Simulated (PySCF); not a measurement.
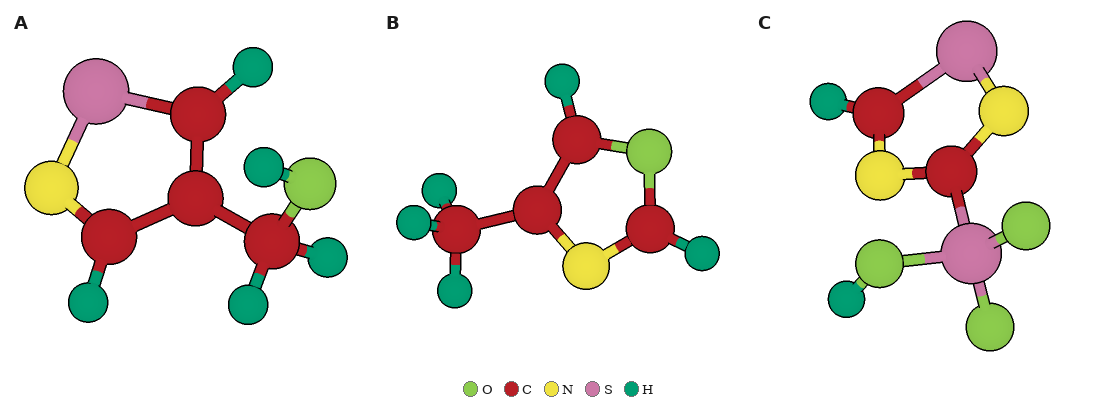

The picture comes from a calculation with PySCF.

> Which panel belongs to which SMILES?
(1) OCc1cnsc1
(2) Cc1cocn1
(3) O=S(=O)(O)c1ncsn1

A is (1), B is (2), C is (3).

Timing: 3 timed runs behind this (inputs of 11 to 12 atoms) took 17 to 50 s of wall time each, on one thread (processor not recorded).
